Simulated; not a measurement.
CH7InO4 (SMILES C[OH+][In-]([OH])([OH])[OH])

Input

```
crystal:
  periodic: [false, false, false]
  atoms:
    - {symbol: C, position_ang: [1.761233, -0.520692, 0.915009]}
    - {symbol: O, position_ang: [0.715923, 0.443369, 0.820223]}
    - {symbol: In, position_ang: [-0.956043, 0.361585, -0.759369]}
    - {symbol: O, position_ang: [-0.389687, -1.266294, -1.755144]}
    - {symbol: O, position_ang: [-1.086064, 2.114243, -1.670143]}
    - {symbol: O, position_ang: [-1.909681, 0.106054, 1.000313]}
    - {symbol: H, position_ang: [2.451019, -0.327140, 0.096098]}
    - {symbol: H, position_ang: [1.376853, -1.538408, 0.818774]}
    - {symbol: H, position_ang: [2.288121, -0.406459, 1.864332]}
    - {symbol: H, position_ang: [0.044232, 0.302699, 1.512095]}
    - {symbol: H, position_ang: [-0.778692, -2.062504, -1.386265]}
    - {symbol: H, position_ang: [-0.861607, 2.046734, -2.601208]}
    - {symbol: H, position_ang: [-2.635207, 0.712214, 1.160085]}
basis:
  gaussian: {orbitals: def2-TZVPP}
hamiltonian: {xc: pbe0, dispersion: d4}
output: {orbitals: {seedname: orbitals}}
```

Launched as:

```sh
dft run in.yaml --threads 4 --pin off --events-out ev --progress --plain --max-ram 11315MiB
```

Geometry: PBE0-D4/def2-TZVP; core potentials replace the inner electrons of In.

These are results of an electronic-structure code, RKS PBE0-D4/def2-TZVPP, not measurements.

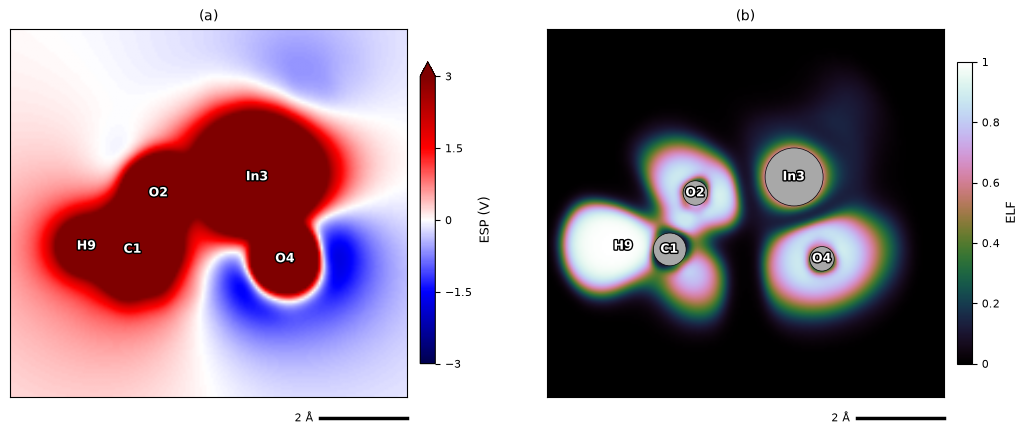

Figure 1. (a) electrostatic potential; (b) electron localisation function on the plane of atoms C1, O2 and In3. Grey discs cover the atomic cores in the ELF map.

Describe what can be read from this map.

Answer. The section cuts through C, O, In and H sites. C–O (1.43 Å): the ELF peaks at about 0.90 between the atoms: a polar covalent bond. In–O (1.99 Å): the ELF peaks at about 0.85 in the valence shell of O, 0.6 Å from its nucleus, and drops to about 0.15 between the two atoms. C–H (1.09 Å): the ELF climbs to about 1 towards the hydrogen, as it does in any bond to H: a covalent bond by its length. The ELF also peaks beside O4 and O2, away from the bonds: lone-pair regions. In this plane, outside the dense part of the molecule, the potential is most negative (−1.7 V) near O4.

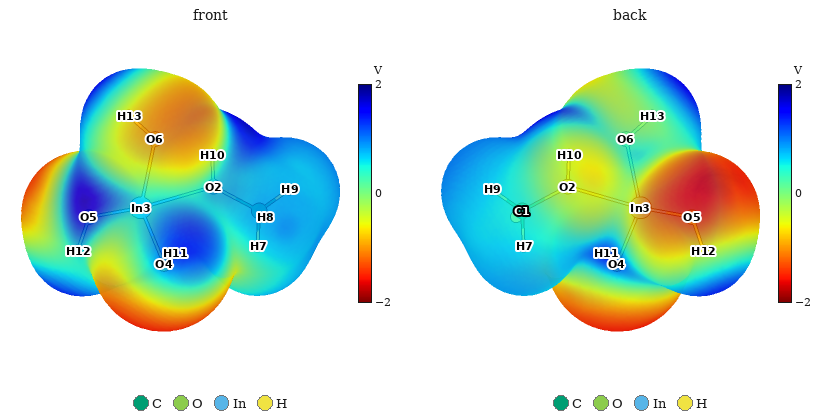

Figure 2. The molecular electrostatic potential painted on the density surface at 0.001 e/bohr³, seen from the front and from behind; the colour scale runs from red (negative) to blue (positive).

Which sites attract a positive test charge, and which a negative one?

Answer. A positive charge is drawn to the negative regions and a negative charge to the positive ones. The most negative region (about −1.6 V) lies over O5, the most positive (about +1.6 V) over In3 and H10. O5 is a likely acceptor of a hydrogen bond.

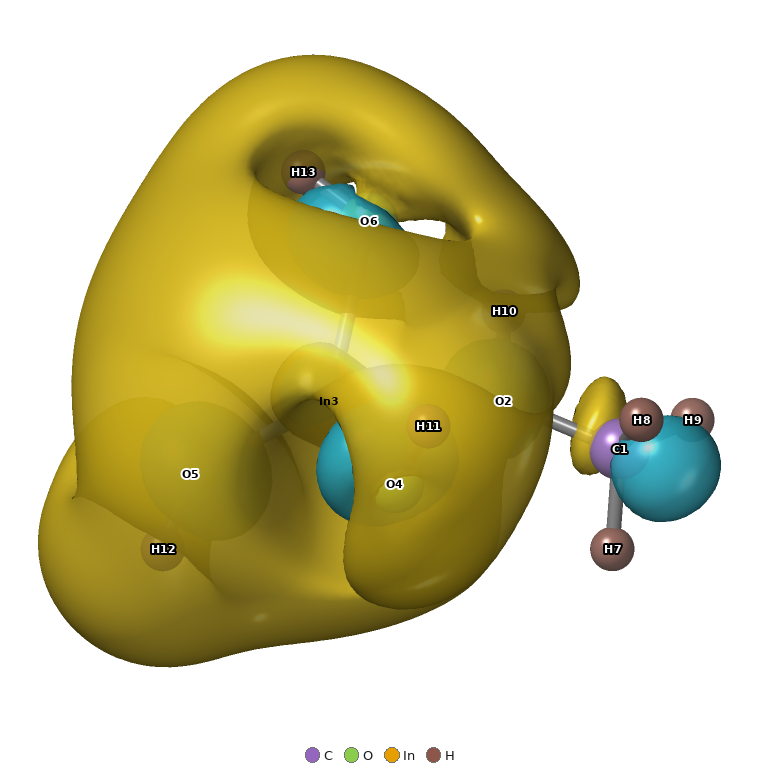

Figure 3. One frontier orbital at ±0.05 Å⁻³ᐟ² (yellow and cyan are the two phases), seen at a tilt.

Which orbital is it: HOMO or LUMO?

Answer. The LUMO, at −1.15 eV. Its weight (Hirshfeld) is mainly on In3 (about 45 %), O5 (about 10 %), O4 (about 10 %) and O6 (about 10 %).

Cost: the PBE0-D4/def2-TZVPP single point behind this (13 atoms in its input) took 5 s of wall time on 4 threads of Arm Neoverse V1. The host was shared, so the time is rough. The program was a development build.
